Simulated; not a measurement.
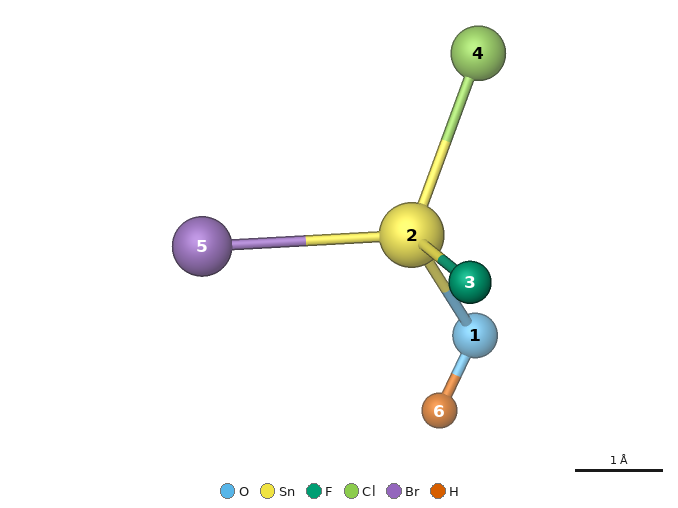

Orthographic view. Atoms fade into the background with distance from the viewer. The geometry was computed by an optimisation with PBE0-D4/def2-TZVP.

Give the geometry as a Z-matrix, atoms in numerical order, with these reference atoms: 2 to 1; 3 to 2, 1; 4 to 2, 3, 1; 5 to 2, 3, 1; 6 to 1, 2, 3.

```
O  
Sn   1   1.929
F    2   1.899   1   108.2
Cl   2   2.277   3   107.5   1  -116.3
Br   2   2.435   3   106.7   1   121.7
H    1   0.962   2   113.2   3    75.7
```

Run time: a run of the PBE0-D4/def2-TZVP relaxation behind this (6 atoms in its input) took 3.7 min (wall time) on 4 threads of Arm Neoverse V2. The host was shared, so the time is rough. The program was a development build.
